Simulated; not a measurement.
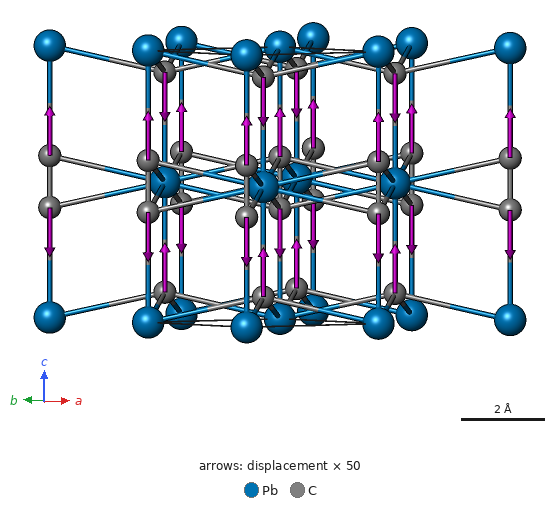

A relaxation of solid PbC2 (a generated structure, set up in I4/mmm). The starting structure is drawn; purple arrows show the displacements (the part carried along by the change of the cell is left out), 50 times their true length.

A ball-and-stick model of the conventional cell (2 times the calculation's cell), repeated 2 × 2 × 1 with one cell outlined, seen from a free direction. Lengths and directions refer to the drawn axes.

Case: relaxed at 20 GPa.

Computed with DFT LDA, scalar-relativistic, plane waves, PAW.

Input
```yaml
crystal:
  lattice:
    - [-1.9996060931, 1.9996060931, 3.3076046996]
    - [1.9996060931, -1.9996060931, 3.3076046996]
    - [1.9996060931, 1.9996060931, -3.3076046996]
  atoms:
    - { symbol: Pb, position: [0.0, 0.0, 0.0] }
    - { symbol: C, position: [0.5951985598, 0.5951985598, 0.0] }
    - { symbol: C, position: [0.4048014402, 0.4048014402, 0.0] }
basis:
  ecutwfc: 420
kpoints:
  mp_grid: { grid: [10, 10, 10] }
hamiltonian:
  xc: lda
scf:
  occupations: { method: fixed }
output:
  forces: true
  stress: true
  eigenvalues: true
relax:
  adjacent_minimum: "off"
  f_tol: 0.001
  max_steps: 60
  cell: { stress_tol: 0.02, p_target: 20.0 }
```

**Atoms of which element are displaced furthest, and by how much?**

Carbon: up to 0.024 Å, against 0.000 Å for lead.

**What did the optimiser do to the structure, and how much energy did it gain?**

The largest moves relative to the cell, 0.024 Å, are those of C2 and C3. C3 goes along −c. Pb stays in place. Cell: a = b 3.999 → 3.707 Å (−7.3 %), c 6.615 → 6.309 Å (−4.6 %). Volume −18.1 %. Some distances before and after: Pb1–C2 2.897 → 2.694 Å, Pb1–C2 (another image) 2.678 → 2.530 Å, C2–C3 1.260 → 1.250 Å. The space group stays I4/mmm (No. 139). The energy rises by 0.500 eV per cell of the calculation in 8 accepted moves (12 points after the start). With the target pressure of 20 GPa, the enthalpy E + pV changes by −0.694 eV per cell of the calculation. Largest force component: 0.00085 eV/Å at the start, under 0.0001 eV/Å at the end. The pressure goes from 0.00 to 20.00 GPa. The line search rejected the trial step at point 5 of the run. The SCF was repeated 3 times at an unchanged geometry on a basis and grid sized afresh for the cell, which shifted the energy by 7.4 meV per cell of the calculation at most.

The LDA cell relaxation behind this (3 atoms in its input) took 58 s of wall time on one thread (processor not recorded). The program was a development build.
